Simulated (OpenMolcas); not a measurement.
# B2H2F2 (SMILES FBBF): a chain of runs

We compute the energy (HF/ANO-R0), then a single-point energy (CASSCF(4,4)/ANO-R2), then the energy (MC-PDFT[ftPBE](4,4)/ANO-R2) of B2H2F2. 

The calculation is run with OpenMolcas 26.06.

1 further run of the same task is left out (it didn't finish).

### Step 1. The structure to begin with

The species is B2H2F2 (6 atoms), meant as a singlet with charge 0. As SMILES, `FBBF`. The coordinates come from a GFN2-xTB relaxation. This is one conformer, not always the lowest.

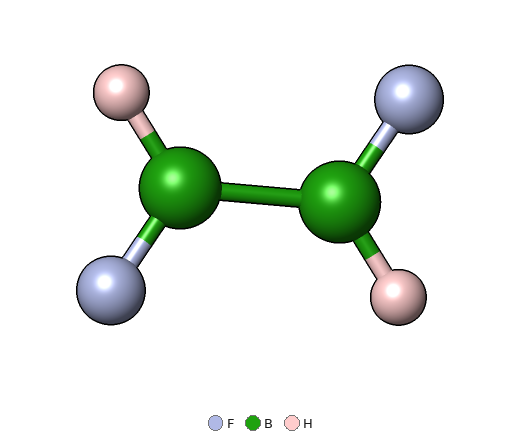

Viewed from a chosen angle; fluorine light blue, boron green, hydrogen pink.

### Step 2. A single-point energy at HF/ANO-R0 (sfX2C) (run 1)

The input, step1.inp:

```
* B2F2H2 Hartree-Fock
>>> EXPORT MOLCAS_PRINT=2
&GATEWAY
XBAS
F.ANO-R0
B.ANO-R0
H.ANO-R0
End of Basis
ZMAT
F1
B2 1 1.317881
B3 2 1.711773 1 119.93771
F4 3 1.31779 2 119.92772 1 -179.46618
H5 2 1.180564 1 113.46662 3 179.88119
H6 3 1.180443 4 113.42326 2 179.9483
End of ZMAT
Finite
RX2C
&SEWARD
&SCF
PrOrbitals=1 2
```

The run is started by

```
$ export MOLCAS_MEM=1860
$ pymolcas step1.inp > step1.log
```

Standard output:

```text
--- Start Module: gateway ---
[...]
--- Stop Module: gateway /rc=_RC_ALL_IS_WELL_ ---
--- Start Module: seward ---
[...]
      Basis functions           22
--- Stop Module: seward /rc=_RC_ALL_IS_WELL_ ---
--- Start Module: scf ---
[...]
       Convergence after  11 Iterations
[...]
::    Total SCF energy                               -249.2141710408
[...]
      Total spin, S                                     0.0000000000
[...]
      Total electronic charge=   30.000000
      Total            charge=   -0.000000
[...]
      Dipole Moment (debye):
      Origin of the operator (angstrom)=    0.7416   -0.0031    1.7450
                   X= -3.0443E-04               Y= -8.8174E-03               Z=  7.2369E-05           Total=  8.8230E-03
      Quadrupole Moment (debye*angstrom):
[...]
--- Stop Module: scf /rc=_RC_ALL_IS_WELL_ ---
[...]
```

Run time: 1.4 s. Hardware: 1 thread of Intel Xeon 6975P-C (Granite Rapids), shared host; peak memory 0.38 GiB.

### Step 3. The energy at CASSCF(4,4)/ANO-R2 (sfX2C, RICD fitting) (run 2)

The input, step2.input:

```
>>> EXPORT MOLCAS_PRINT=2
&GATEWAY
XBAS
F.ANO-R0
B.ANO-R0
H.ANO-R0
End of Basis
ZMAT
F1
B2 1 1.317881
B3 2 1.711773 1 119.93771
F4 3 1.31779 2 119.92772 1 -179.46618
H5 2 1.180564 1 113.46662 3 179.88119
H6 3 1.180443 4 113.42326 2 179.9483
End of ZMAT
FINITE
RX2C
&SEWARD
&RASSCF
FILEORB=$CurrDir/step1.ScfOrb
SPIN=1
NACTEL=4 0 0
INACTIVE=13
RAS2=4
ORBLISTING=Nothing
>>> COPY $Project.RunFile RUNFIL1
>>> COPY $Project.RasOrb INPORB
&GATEWAY
XBAS
F.ANO-R2
B.ANO-R2
H.ANO-R2
End of Basis
ZMAT
F1
B2 1 1.317881
B3 2 1.711773 1 119.93771
F4 3 1.31779 2 119.92772 1 -179.46618
H5 2 1.180564 1 113.46662 3 179.88119
H6 3 1.180443 4 113.42326 2 179.9483
End of ZMAT
RICD
FINITE
RX2C
&SEWARD
>>> COPY $Project.RunFile RUNFIL2
&EXPBAS
&RASSCF
FILEORB=$Project.ExpOrb
SPIN=1
NACTEL=4 0 0
INACTIVE=13
RAS2=4
ORBLISTING=Nothing
ORBAPPEAR=Compact
```

The run is started by

```
$ export MOLCAS_MEM=1860
$ pymolcas step2.input > step2.log
```

Standard output:

```text
--- Start Module: gateway ---
[...]
--- Stop Module: gateway /rc=_RC_ALL_IS_WELL_ ---
[...]
      Basis functions           22
[...]
      Number of active orbitals                  4
[...]
      Spin quantum number                      0.0
[...]
      Active orbitals                            4
[...]
      Number of CSFs                            20
[...]
      Number of root(s) required                 1
[...]
      Convergence after 51 iterations
[...]
      printout of CI-coefficients larger than  0.05 for root  1
      energy=    -249.245428
      conf/sym  1111     Coeff  Weight
             1  2200  -0.98168 0.96370
             6  2020   0.08296 0.00688
            10  udud   0.12823 0.01644
            12  0220   0.08933 0.00798
      Natural orbitals and occupation numbers for root  1
      sym 1:   1.962185   1.964687   0.046736   0.026392
      ************************************************************************************************************************
      *                                                    Final results                                                     *
[...]
::    RASSCF root number  1 Total energy:   -249.24542823
[...]
      Basis functions          160
[...]
--- Start Module: expbas ---
[...]
--- Stop Module: expbas /rc=_RC_ALL_IS_WELL_ ---
--- Start Module: rasscf ---
[...]
      Convergence after 60 iterations
[...]
      Natural orbitals and occupation numbers for root  1
      sym 1:   1.989236   1.988736   0.010407   0.011620
      ************************************************************************************************************************
      *                                                    Final results                                                     *
[...]
::    RASSCF root number  1 Total energy:   -249.82002333
[...]
      Total electronic charge=   30.000000
      Total            charge=   -0.000000
[...]
      Dipole Moment (debye):
      Origin of the operator (angstrom)=    0.7416   -0.0031    1.7450
                   X= -3.0905E-04               Y=  6.4056E-03               Z=  4.1737E-04           Total=  6.4266E-03
      Quadrupole Moment (debye*angstrom):
[...]
--- Stop Module: rasscf /rc=_RC_ALL_IS_WELL_ ---
[...]
```

Run time: 52 s. Hardware: 1 thread of Intel Xeon 6975P-C (Granite Rapids), shared host; peak memory 0.37 GiB.

### Step 4. A single-point energy at MC-PDFT[ftPBE](4,4)/ANO-R2 (sfX2C, RICD fitting) (run 3)

The input, step3.input:

```
&GATEWAY
  XBAS
  F.ANO-R2
  B.ANO-R2
  H.ANO-R2
  End of Basis
  ZMAT
  F1
  B2 1 1.317881
  B3 2 1.711773 1 119.93771
  F4 3 1.31779 2 119.92772 1 -179.46618
  H5 2 1.180564 1 113.46662 3 179.88119
  H6 3 1.180443 4 113.42326 2 179.9483
  End of ZMAT
  RICD
  Finite
  RX2C

&SEWARD

&RASSCF
  FileOrb=$CurrDir/step2.RasOrb
  Spin=1
  Nactel=4 0 0
  Inactive=13
  Ras2=4
  OrbListing=Nothing
  OrbAppear=Compact

&MCPDFT
  KSDFT=FT:PBE
```

The run is started by

```
$ export MOLCAS_MEM=1860
$ pymolcas step3.input > step3.log
```

Standard output:

```text
--- Start Module: gateway ---
[...]
--- Stop Module: gateway /rc=_RC_ALL_IS_WELL_ ---
[...]
      Basis functions          160
[...]
--- Start Module: rasscf ---
[...]
      Number of active orbitals                  4
[...]
      Spin quantum number                      0.0
[...]
      Active orbitals                            4
[...]
      Number of CSFs                            20
[...]
      Number of root(s) required                 1
[...]
      Convergence after  4 iterations
[...]
      printout of CI-coefficients larger than  0.05 for root  1
      energy=    -249.820023
      conf/sym  1111     Coeff  Weight
             1  2200  -0.99449 0.98902
            10  udud   0.07374 0.00544
      Natural orbitals and occupation numbers for root  1
      sym 1:   1.989236   1.988736   0.010408   0.011620
      ************************************************************************************************************************
      *                                                    Final results                                                     *
[...]
::    RASSCF root number  1 Total energy:   -249.82002334
[...]
      Total electronic charge=   30.000000
      Total            charge=   -0.000000
[...]
      Dipole Moment (debye):
      Origin of the operator (angstrom)=    0.7416   -0.0031    1.7450
                   X= -3.1835E-04               Y=  6.3918E-03               Z=  4.2289E-04           Total=  6.4137E-03
      Quadrupole Moment (debye*angstrom):
[...]
--- Stop Module: rasscf /rc=_RC_ALL_IS_WELL_ ---
[...]
--- Start Module: mcpdft ---
[...]
 ###    WARNING: Deprecation warning: KSDF should be replaced                ###
 ###    with FUNC keyword                                                    ###
 ###############################################################################
[...]
::    MCPDFT root number  1 Total energy:   -250.71648217
--- Stop Module: mcpdft /rc=_RC_ALL_IS_WELL_ ---
[...]
```

It took 13 s on 1 thread of Intel Xeon 6975P-C (Granite Rapids), shared host; peak memory 0.17 GiB.

### Step 5. Outcome

| quantity | value |
| --- | --- |
| run 1, HF/ANO-R0: total energy | -249.21417 Eh |
| run 1, HF/ANO-R0: dipole moment | 0.01 D |
| run 1, HF/ANO-R0: HOMO energy | -11.72 eV |
| run 1, HF/ANO-R0: LUMO energy | 0.35 eV |
| run 1, HF/ANO-R0: HOMO–LUMO gap | 12.07 eV |
| run 2, CASSCF(4,4)/ANO-R2: total energy | -249.82002 Eh |
| run 2, CASSCF(4,4)/ANO-R2: dipole moment (CASSCF density) | 0.01 D |
| run 3, MC-PDFT[ftPBE](4,4)/ANO-R2: total energy | -250.71648 Eh |
| run 3, MC-PDFT[ftPBE](4,4)/ANO-R2: dipole moment (CASSCF density) | 0.01 D |

**Reading.** Mulliken charges (run 1, HF/ANO-R0) run from -0.15 on F1 to +0.09 on H6. Mulliken charges (run 2, CASSCF(4,4)/ANO-R2) run from -0.27 on F1 to +0.17 on B3. Mulliken charges (run 3, MC-PDFT[ftPBE](4,4)/ANO-R2) of the CASSCF density run from -0.27 on F1 to +0.17 on B3.
